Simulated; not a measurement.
## GeHBrCl3F: molecular dynamics (part 1 of 5)

System: GeHBrCl3F.
Method: RKS B3LYP/def2-SVP.

It belongs to a series of runs on one base structure; here: dynamics from the highest image of the converged band. Figures and captions count atoms from 1; the log counts them from 0 in places.

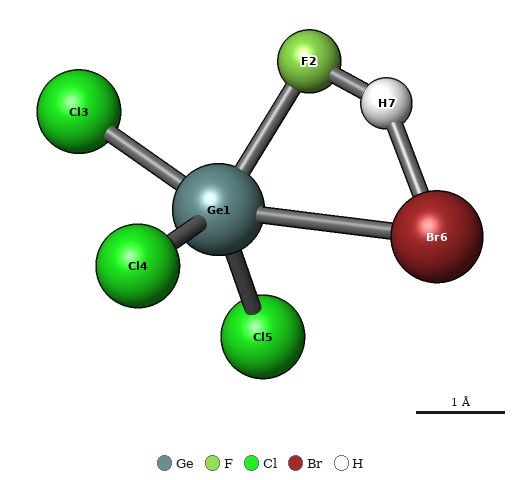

The starting structure (ball-and-stick view, seen at an oblique angle; atoms are numbered from 1 in the order of the input). Sticks mark near contacts.

The input
```yaml
crystal:
  periodic: [false, false, false]
  atoms:
    - { symbol: Ge, position_ang: [-0.247028, -0.000192, -0.107532] }
    - { symbol: F, position_ang: [-0.061762, 0.000968, 1.867023] }
    - { symbol: Cl, position_ang: [1.917351, -0.000499, -0.205863] }
    - { symbol: Cl, position_ang: [-0.752044, 1.857749, -1.063169] }
    - { symbol: Cl, position_ang: [-0.75151, -1.858238, -1.063379] }
    - { symbol: Br, position_ang: [-2.685235, -0.000342, 1.18346] }
    - { symbol: H, position_ang: [-1.16557, 0.000555, 2.029861] }
basis:
  gaussian: { orbitals: def2-SVP }
hamiltonian:
  xc: b3lyp
md:
  timestep: 0.5
  n_steps: 200
  ensemble: nve
  temperature: 100.0
  initial_velocities: maxwell_boltzmann
  seed: 4792
```

Hardware: 4 threads of Intel Xeon (Granite Rapids), 16 GiB of memory available, shared host.

Launched with:
```bash
dft run input.yaml --threads 4 --pin off --max-ram 5120MiB --backend cpu --events-out ev --progress --plain --runs-dir out
```

The program's output
```
Engine: dft, x86_64-unknown-linux-gnu
Functional definition: B3LYP
  parameter a0 = 0.2
  parameter ax = 0.72
  parameter ac = 0.81
  exchange = (1 - a0 - ax)*slater_x + ax*b88_x + a0*exact_x
  correlation = (1 - ac)*vwn_rpa_c + ac*lyp_c
1368 factors; integrals over basis functions are off by at most 3.7e-4 eV
mean field evaluation 1: about -166839.9041 eV, gradient 3.7e1 eV
mean field evaluation 2: about -166835.8125 eV, gradient 6.2e1 eV
mean field evaluation 4: about -166842.4541 eV, gradient 2.3e0 eV
mean field evaluation 8: about -166842.4802 eV, gradient 1.6e-1 eV
mean field evaluation 16: about -166842.4802 eV, gradient 2.5e-5 eV
mean field -166842.48021711 eV, -6131.3480580839 hartree, gradient 2.5e-5 eV, S^2 0.000000; 0 other end points of the search recorded, 0 dependent functions left out
the calculation of the forces begins
reference -166842.48047596 eV, -6131.3480675963 hartree; 64, 64 occupied and 73, 73 virtual orbitals, 1368 factors
md step     0: t =     0.00 fs  T =   100.0 K  F+E_penalty+E_count = -166842.48021711 eV  E_kin = 0.064630 eV  conserved = -166842.41558711 eV  (28 SCF iters)
these checks for a lower state are left out or cut short: starts, cluster_reference, orbital_swaps, neighbouring_geometries, increment
1368 factors; integrals over basis functions are off by at most 3.7e-4 eV
mean field -166842.48002257 eV, -6131.3480509347 hartree, gradient 9.0e-6 eV, S^2 0.000000; 0 other end points of the search recorded, 0 dependent functions left out
the calculation of the forces begins
reference -166842.48028142 eV, -6131.3480604474 hartree; 64, 64 occupied and 73, 73 virtual orbitals, 1368 factors
md step     1: t =     0.50 fs  T =    99.7 K  F+E_penalty+E_count = -166842.48002257 eV  E_kin = 0.064436 eV  conserved = -166842.41558607 eV  (27 SCF iters)
[... from here on the SCF iterations and repeated set-up lines of each step are left out, up to the last step ...]
md step     2: t =     1.00 fs  T =    99.1 K  F+E_penalty+E_count = -166842.47963370 eV  E_kin = 0.064049 eV  conserved = -166842.41558504 eV  (27 SCF iters)
md step     3: t =     1.50 fs  T =    98.2 K  F+E_penalty+E_count = -166842.47906751 eV  E_kin = 0.063484 eV  conserved = -166842.41558375 eV  (26 SCF iters)
md step     4: t =     2.00 fs  T =    97.1 K  F+E_penalty+E_count = -166842.47834387 eV  E_kin = 0.062762 eV  conserved = -166842.41558234 eV  (26 SCF iters)
md step     5: t =     2.50 fs  T =    95.8 K  F+E_penalty+E_count = -166842.47748396 eV  E_kin = 0.061903 eV  conserved = -166842.41558065 eV  (26 SCF iters)
md step     6: t =     3.00 fs  T =    94.3 K  F+E_penalty+E_count = -166842.47651061 eV  E_kin = 0.060931 eV  conserved = -166842.41557918 eV  (26 SCF iters)
md step     7: t =     3.50 fs  T =    92.6 K  F+E_penalty+E_count = -166842.47544641 eV  E_kin = 0.059869 eV  conserved = -166842.41557772 eV  (26 SCF iters)
md step     8: t =     4.00 fs  T =    90.9 K  F+E_penalty+E_count = -166842.47431435 eV  E_kin = 0.058738 eV  conserved = -166842.41557628 eV  (26 SCF iters)
md step     9: t =     4.50 fs  T =    89.1 K  F+E_penalty+E_count = -166842.47313730 eV  E_kin = 0.057562 eV  conserved = -166842.41557481 eV  (26 SCF iters)
md step    10: t =     5.00 fs  T =    87.2 K  F+E_penalty+E_count = -166842.47193810 eV  E_kin = 0.056365 eV  conserved = -166842.41557353 eV  (26 SCF iters)
md step    11: t =     5.50 fs  T =    85.4 K  F+E_penalty+E_count = -166842.47073871 eV  E_kin = 0.055167 eV  conserved = -166842.41557219 eV  (25 SCF iters)
md step    12: t =     6.00 fs  T =    83.5 K  F+E_penalty+E_count = -166842.46956075 eV  E_kin = 0.053990 eV  conserved = -166842.41557091 eV  (25 SCF iters)
md step    13: t =     6.50 fs  T =    81.8 K  F+E_penalty+E_count = -166842.46842563 eV  E_kin = 0.052855 eV  conserved = -166842.41557055 eV  (25 SCF iters)
md step    14: t =     7.00 fs  T =    80.1 K  F+E_penalty+E_count = -166842.46735099 eV  E_kin = 0.051782 eV  conserved = -166842.41556947 eV  (23 SCF iters)
md step    15: t =     7.50 fs  T =    78.6 K  F+E_penalty+E_count = -166842.46635533 eV  E_kin = 0.050787 eV  conserved = -166842.41556845 eV  (23 SCF iters)
md step    16: t =     8.00 fs  T =    77.2 K  F+E_penalty+E_count = -166842.46545453 eV  E_kin = 0.049887 eV  conserved = -166842.41556765 eV  (22 SCF iters)
md step    17: t =     8.50 fs  T =    76.0 K  F+E_penalty+E_count = -166842.46466177 eV  E_kin = 0.049095 eV  conserved = -166842.41556702 eV  (22 SCF iters)
md step    18: t =     9.00 fs  T =    74.9 K  F+E_penalty+E_count = -166842.46398759 eV  E_kin = 0.048421 eV  conserved = -166842.41556658 eV  (22 SCF iters)
md step    19: t =     9.50 fs  T =    74.1 K  F+E_penalty+E_count = -166842.46343936 eV  E_kin = 0.047873 eV  conserved = -166842.41556635 eV  (22 SCF iters)
md step    20: t =    10.00 fs  T =    73.4 K  F+E_penalty+E_count = -166842.46302103 eV  E_kin = 0.047455 eV  conserved = -166842.41556636 eV  (22 SCF iters)
md step    21: t =    10.50 fs  T =    73.0 K  F+E_penalty+E_count = -166842.46273206 eV  E_kin = 0.047166 eV  conserved = -166842.41556575 eV  (24 SCF iters)
md step    22: t =    11.00 fs  T =    72.7 K  F+E_penalty+E_count = -166842.46257063 eV  E_kin = 0.047004 eV  conserved = -166842.41556622 eV  (30 SCF iters)
md step    23: t =    11.50 fs  T =    72.7 K  F+E_penalty+E_count = -166842.46252855 eV  E_kin = 0.046962 eV  conserved = -166842.41556694 eV  (25 SCF iters)
md step    24: t =    12.00 fs  T =    72.8 K  F+E_penalty+E_count = -166842.46259462 eV  E_kin = 0.047027 eV  conserved = -166842.41556793 eV  (26 SCF iters)
md step    25: t =    12.50 fs  T =    73.0 K  F+E_penalty+E_count = -166842.46275375 eV  E_kin = 0.047185 eV  conserved = -166842.41556913 eV  (26 SCF iters)
md step    26: t =    13.00 fs  T =    73.4 K  F+E_penalty+E_count = -166842.46298727 eV  E_kin = 0.047417 eV  conserved = -166842.41557055 eV  (26 SCF iters)
md step    27: t =    13.50 fs  T =    73.8 K  F+E_penalty+E_count = -166842.46327294 eV  E_kin = 0.047701 eV  conserved = -166842.41557209 eV  (26 SCF iters)
md step    28: t =    14.00 fs  T =    74.3 K  F+E_penalty+E_count = -166842.46358567 eV  E_kin = 0.048012 eV  conserved = -166842.41557398 eV  (26 SCF iters)
md step    29: t =    14.50 fs  T =    74.8 K  F+E_penalty+E_count = -166842.46389711 eV  E_kin = 0.048321 eV  conserved = -166842.41557599 eV  (25 SCF iters)
md step    30: t =    15.00 fs  T =    75.2 K  F+E_penalty+E_count = -166842.46417690 eV  E_kin = 0.048599 eV  conserved = -166842.41557812 eV  (25 SCF iters)
md step    31: t =    15.50 fs  T =    75.5 K  F+E_penalty+E_count = -166842.46439307 eV  E_kin = 0.048813 eV  conserved = -166842.41558033 eV  (27 SCF iters)
md step    32: t =    16.00 fs  T =    75.7 K  F+E_penalty+E_count = -166842.46451335 eV  E_kin = 0.048931 eV  conserved = -166842.41558276 eV  (27 SCF iters)
md step    33: t =    16.50 fs  T =    75.7 K  F+E_penalty+E_count = -166842.46450538 eV  E_kin = 0.048921 eV  conserved = -166842.41558457 eV  (27 SCF iters)
md step    34: t =    17.00 fs  T =    75.4 K  F+E_penalty+E_count = -166842.46434088 eV  E_kin = 0.048755 eV  conserved = -166842.41558636 eV  (27 SCF iters)
md step    35: t =    17.50 fs  T =    74.9 K  F+E_penalty+E_count = -166842.46399550 eV  E_kin = 0.048408 eV  conserved = -166842.41558775 eV  (27 SCF iters)
md step    36: t =    18.00 fs  T =    74.1 K  F+E_penalty+E_count = -166842.46345242 eV  E_kin = 0.047864 eV  conserved = -166842.41558847 eV  (27 SCF iters)
md step    37: t =    18.50 fs  T =    72.9 K  F+E_penalty+E_count = -166842.46270508 eV  E_kin = 0.047117 eV  conserved = -166842.41558840 eV  (27 SCF iters)
md step    38: t =    19.00 fs  T =    71.4 K  F+E_penalty+E_count = -166842.46175931 eV  E_kin = 0.046172 eV  conserved = -166842.41558713 eV  (27 SCF iters)
md step    39: t =    19.50 fs  T =    69.7 K  F+E_penalty+E_count = -166842.46063625 eV  E_kin = 0.045051 eV  conserved = -166842.41558513 eV  (27 SCF iters)
md step    40: t =    20.00 fs  T =    67.8 K  F+E_penalty+E_count = -166842.45937139 eV  E_kin = 0.043789 eV  conserved = -166842.41558219 eV  (26 SCF iters)
md step    41: t =    20.50 fs  T =    65.7 K  F+E_penalty+E_count = -166842.45801442 eV  E_kin = 0.042436 eV  conserved = -166842.41557853 eV  (26 SCF iters)
md step    42: t =    21.00 fs  T =    63.5 K  F+E_penalty+E_count = -166842.45662562 eV  E_kin = 0.041051 eV  conserved = -166842.41557449 eV  (26 SCF iters)
md step    43: t =    21.50 fs  T =    61.4 K  F+E_penalty+E_count = -166842.45527037 eV  E_kin = 0.039700 eV  conserved = -166842.41557052 eV  (26 SCF iters)
md step    44: t =    22.00 fs  T =    59.5 K  F+E_penalty+E_count = -166842.45401218 eV  E_kin = 0.038445 eV  conserved = -166842.41556711 eV  (26 SCF iters)
md step    45: t =    22.50 fs  T =    57.8 K  F+E_penalty+E_count = -166842.45290521 eV  E_kin = 0.037340 eV  conserved = -166842.41556479 eV  (28 SCF iters)
md step    46: t =    23.00 fs  T =    56.4 K  F+E_penalty+E_count = -166842.45198739 eV  E_kin = 0.036424 eV  conserved = -166842.41556366 eV  (25 SCF iters)
md step    47: t =    23.50 fs  T =    55.3 K  F+E_penalty+E_count = -166842.45127663 eV  E_kin = 0.035713 eV  conserved = -166842.41556391 eV  (22 SCF iters)
md step    48: t =    24.00 fs  T =    54.5 K  F+E_penalty+E_count = -166842.45076963 eV  E_kin = 0.035204 eV  conserved = -166842.41556536 eV  (22 SCF iters)
md step    49: t =    24.50 fs  T =    54.0 K  F+E_penalty+E_count = -166842.45044399 eV  E_kin = 0.034877 eV  conserved = -166842.41556701 eV  (22 SCF iters)
md step    50: t =    25.00 fs  T =    53.7 K  F+E_penalty+E_count = -166842.45026640 eV  E_kin = 0.034697 eV  conserved = -166842.41556957 eV  (25 SCF iters)
md step    51: t =    25.50 fs  T =    53.6 K  F+E_penalty+E_count = -166842.45019634 eV  E_kin = 0.034624 eV  conserved = -166842.41557191 eV  (25 SCF iters)
md step    52: t =    26.00 fs  T =    53.6 K  F+E_penalty+E_count = -166842.45019616 eV  E_kin = 0.034622 eV  conserved = -166842.41557369 eV  (25 SCF iters)
md step    53: t =    26.50 fs  T =    53.6 K  F+E_penalty+E_count = -166842.45023721 eV  E_kin = 0.034662 eV  conserved = -166842.41557530 eV  (25 SCF iters)
md step    54: t =    27.00 fs  T =    53.7 K  F+E_penalty+E_count = -166842.45030107 eV  E_kin = 0.034726 eV  conserved = -166842.41557542 eV  (25 SCF iters)
md step    55: t =    27.50 fs  T =    53.9 K  F+E_penalty+E_count = -166842.45038424 eV  E_kin = 0.034809 eV  conserved = -166842.41557480 eV  (26 SCF iters)
md step    56: t =    28.00 fs  T =    54.0 K  F+E_penalty+E_count = -166842.45049404 eV  E_kin = 0.034920 eV  conserved = -166842.41557367 eV  (25 SCF iters)
md step    57: t =    28.50 fs  T =    54.3 K  F+E_penalty+E_count = -166842.45064563 eV  E_kin = 0.035073 eV  conserved = -166842.41557234 eV  (26 SCF iters)
md step    58: t =    29.00 fs  T =    54.6 K  F+E_penalty+E_count = -166842.45085750 eV  E_kin = 0.035286 eV  conserved = -166842.41557113 eV  (26 SCF iters)
md step    59: t =    29.50 fs  T =    55.0 K  F+E_penalty+E_count = -166842.45114662 eV  E_kin = 0.035576 eV  conserved = -166842.41557030 eV  (26 SCF iters)
md step    60: t =    30.00 fs  T =    55.6 K  F+E_penalty+E_count = -166842.45152425 eV  E_kin = 0.035954 eV  conserved = -166842.41557004 eV  (26 SCF iters)
md step    61: t =    30.50 fs  T =    56.4 K  F+E_penalty+E_count = -166842.45199290 eV  E_kin = 0.036422 eV  conserved = -166842.41557047 eV  (26 SCF iters)
md step    62: t =    31.00 fs  T =    57.2 K  F+E_penalty+E_count = -166842.45254447 eV  E_kin = 0.036973 eV  conserved = -166842.41557162 eV  (26 SCF iters)
md step    63: t =    31.50 fs  T =    58.2 K  F+E_penalty+E_count = -166842.45315990 eV  E_kin = 0.037586 eV  conserved = -166842.41557341 eV  (26 SCF iters)
md step    64: t =    32.00 fs  T =    59.2 K  F+E_penalty+E_count = -166842.45381014 eV  E_kin = 0.038234 eV  conserved = -166842.41557570 eV  (25 SCF iters)
md step    65: t =    32.50 fs  T =    60.2 K  F+E_penalty+E_count = -166842.45445823 eV  E_kin = 0.038880 eV  conserved = -166842.41557834 eV  (25 SCF iters)
md step    66: t =    33.00 fs  T =    61.1 K  F+E_penalty+E_count = -166842.45506206 eV  E_kin = 0.039481 eV  conserved = -166842.41558109 eV  (25 SCF iters)
md step    67: t =    33.50 fs  T =    61.9 K  F+E_penalty+E_count = -166842.45557765 eV  E_kin = 0.039994 eV  conserved = -166842.41558363 eV  (25 SCF iters)
md step    68: t =    34.00 fs  T =    62.5 K  F+E_penalty+E_count = -166842.45596310 eV  E_kin = 0.040377 eV  conserved = -166842.41558596 eV  (29 SCF iters)
md step    69: t =    34.50 fs  T =    62.8 K  F+E_penalty+E_count = -166842.45618125 eV  E_kin = 0.040593 eV  conserved = -166842.41558778 eV  (25 SCF iters)
md step    70: t =    35.00 fs  T =    62.8 K  F+E_penalty+E_count = -166842.45620315 eV  E_kin = 0.040614 eV  conserved = -166842.41558894 eV  (25 SCF iters)
md step    71: t =    35.50 fs  T =    62.5 K  F+E_penalty+E_count = -166842.45601023 eV  E_kin = 0.040421 eV  conserved = -166842.41558935 eV  (25 SCF iters)
md step    72: t =    36.00 fs  T =    61.9 K  F+E_penalty+E_count = -166842.45559597 eV  E_kin = 0.040007 eV  conserved = -166842.41558897 eV  (26 SCF iters)
md step    73: t =    36.50 fs  T =    60.9 K  F+E_penalty+E_count = -166842.45496657 eV  E_kin = 0.039379 eV  conserved = -166842.41558778 eV  (26 SCF iters)
md step    74: t =    37.00 fs  T =    59.7 K  F+E_penalty+E_count = -166842.45414071 eV  E_kin = 0.038555 eV  conserved = -166842.41558568 eV  (26 SCF iters)
md step    75: t =    37.50 fs  T =    58.1 K  F+E_penalty+E_count = -166842.45314916 eV  E_kin = 0.037566 eV  conserved = -166842.41558302 eV  (26 SCF iters)
md step    76: t =    38.00 fs  T =    56.4 K  F+E_penalty+E_count = -166842.45203245 eV  E_kin = 0.036452 eV  conserved = -166842.41557999 eV  (25 SCF iters)
md step    77: t =    38.50 fs  T =    54.6 K  F+E_penalty+E_count = -166842.45083861 eV  E_kin = 0.035262 eV  conserved = -166842.41557667 eV  (25 SCF iters)
md step    78: t =    39.00 fs  T =    52.7 K  F+E_penalty+E_count = -166842.44962066 eV  E_kin = 0.034047 eV  conserved = -166842.41557329 eV  (25 SCF iters)
md step    79: t =    39.50 fs  T =    50.8 K  F+E_penalty+E_count = -166842.44843323 eV  E_kin = 0.032863 eV  conserved = -166842.41556993 eV  (25 SCF iters)
md step    80: t =    40.00 fs  T =    49.1 K  F+E_penalty+E_count = -166842.44732981 eV  E_kin = 0.031763 eV  conserved = -166842.41556686 eV  (25 SCF iters)
md step    81: t =    40.50 fs  T =    47.6 K  F+E_penalty+E_count = -166842.44635940 eV  E_kin = 0.030795 eV  conserved = -166842.41556424 eV  (25 SCF iters)
md step    82: t =    41.00 fs  T =    46.4 K  F+E_penalty+E_count = -166842.44556387 eV  E_kin = 0.030002 eV  conserved = -166842.41556215 eV  (25 SCF iters)
md step    83: t =    41.50 fs  T =    45.5 K  F+E_penalty+E_count = -166842.44497586 eV  E_kin = 0.029415 eV  conserved = -166842.41556091 eV  (25 SCF iters)
md step    84: t =    42.00 fs  T =    45.0 K  F+E_penalty+E_count = -166842.44461639 eV  E_kin = 0.029056 eV  conserved = -166842.41556034 eV  (25 SCF iters)
md step    85: t =    42.50 fs  T =    44.8 K  F+E_penalty+E_count = -166842.44449461 eV  E_kin = 0.028934 eV  conserved = -166842.41556069 eV  (25 SCF iters)
md step    86: t =    43.00 fs  T =    44.9 K  F+E_penalty+E_count = -166842.44460652 eV  E_kin = 0.029045 eV  conserved = -166842.41556169 eV  (25 SCF iters)
md step    87: t =    43.50 fs  T =    45.4 K  F+E_penalty+E_count = -166842.44493611 eV  E_kin = 0.029373 eV  conserved = -166842.41556341 eV  (26 SCF iters)
md step    88: t =    44.00 fs  T =    46.2 K  F+E_penalty+E_count = -166842.44545586 eV  E_kin = 0.029890 eV  conserved = -166842.41556574 eV  (26 SCF iters)
md step    89: t =    44.50 fs  T =    47.3 K  F+E_penalty+E_count = -166842.44612863 eV  E_kin = 0.030560 eV  conserved = -166842.41556853 eV  (26 SCF iters)
md step    90: t =    45.00 fs  T =    48.5 K  F+E_penalty+E_count = -166842.44690989 eV  E_kin = 0.031338 eV  conserved = -166842.41557162 eV  (26 SCF iters)
md step    91: t =    45.50 fs  T =    49.8 K  F+E_penalty+E_count = -166842.44775029 eV  E_kin = 0.032176 eV  conserved = -166842.41557470 eV  (30 SCF iters)
md step    92: t =    46.00 fs  T =    51.1 K  F+E_penalty+E_count = -166842.44859918 eV  E_kin = 0.033021 eV  conserved = -166842.41557784 eV  (25 SCF iters)
md step    93: t =    46.50 fs  T =    52.3 K  F+E_penalty+E_count = -166842.44940770 eV  E_kin = 0.033826 eV  conserved = -166842.41558154 eV  (25 SCF iters)
md step    94: t =    47.00 fs  T =    53.5 K  F+E_penalty+E_count = -166842.45012919 eV  E_kin = 0.034545 eV  conserved = -166842.41558395 eV  (25 SCF iters)
md step    95: t =    47.50 fs  T =    54.4 K  F+E_penalty+E_count = -166842.45072678 eV  E_kin = 0.035141 eV  conserved = -166842.41558571 eV  (25 SCF iters)
md step    96: t =    48.00 fs  T =    55.1 K  F+E_penalty+E_count = -166842.45117252 eV  E_kin = 0.035586 eV  conserved = -166842.41558667 eV  (25 SCF iters)
md step    97: t =    48.50 fs  T =    55.5 K  F+E_penalty+E_count = -166842.45145015 eV  E_kin = 0.035863 eV  conserved = -166842.41558684 eV  (26 SCF iters)
md step    98: t =    49.00 fs  T =    55.7 K  F+E_penalty+E_count = -166842.45155615 eV  E_kin = 0.035970 eV  conserved = -166842.41558625 eV  (26 SCF iters)
md step    99: t =    49.50 fs  T =    55.6 K  F+E_penalty+E_count = -166842.45150006 eV  E_kin = 0.035915 eV  conserved = -166842.41558485 eV  (26 SCF iters)
md step   100: t =    50.00 fs  T =    55.3 K  F+E_penalty+E_count = -166842.45130435 eV  E_kin = 0.035722 eV  conserved = -166842.41558271 eV  (25 SCF iters)
md step   101: t =    50.50 fs  T =    54.8 K  F+E_penalty+E_count = -166842.45100311 eV  E_kin = 0.035423 eV  conserved = -166842.41557995 eV  (25 SCF iters)
md step   102: t =    51.00 fs  T =    54.3 K  F+E_penalty+E_count = -166842.45064032 eV  E_kin = 0.035064 eV  conserved = -166842.41557672 eV  (25 SCF iters)
md step   103: t =    51.50 fs  T =    53.7 K  F+E_penalty+E_count = -166842.45026741 eV  E_kin = 0.034694 eV  conserved = -166842.41557320 eV  (25 SCF iters)
md step   104: t =    52.00 fs  T =    53.2 K  F+E_penalty+E_count = -166842.44994050 eV  E_kin = 0.034371 eV  conserved = -166842.41556957 eV  (25 SCF iters)
md step   105: t =    52.50 fs  T =    52.8 K  F+E_penalty+E_count = -166842.44971731 eV  E_kin = 0.034151 eV  conserved = -166842.41556592 eV  (25 SCF iters)
md step   106: t =    53.00 fs  T =    52.7 K  F+E_penalty+E_count = -166842.44965476 eV  E_kin = 0.034092 eV  conserved = -166842.41556284 eV  (25 SCF iters)
md step   107: t =    53.50 fs  T =    53.0 K  F+E_penalty+E_count = -166842.44980478 eV  E_kin = 0.034245 eV  conserved = -166842.41555996 eV  (24 SCF iters)
md step   108: t =    54.00 fs  T =    53.6 K  F+E_penalty+E_count = -166842.45021355 eV  E_kin = 0.034656 eV  conserved = -166842.41555761 eV  (25 SCF iters)
md step   109: t =    54.50 fs  T =    54.7 K  F+E_penalty+E_count = -166842.45091875 eV  E_kin = 0.035363 eV  conserved = -166842.41555585 eV  (25 SCF iters)
md step   110: t =    55.00 fs  T =    56.3 K  F+E_penalty+E_count = -166842.45194854 eV  E_kin = 0.036394 eV  conserved = -166842.41555473 eV  (26 SCF iters)
```

The B3LYP/def2-SVP dynamics run behind this (7 atoms in its input) needed 7.5 min of wall time on 4 threads of Intel Xeon 6975P-C (Granite Rapids). The machine was shared, so the time is rough. The program was a development build.
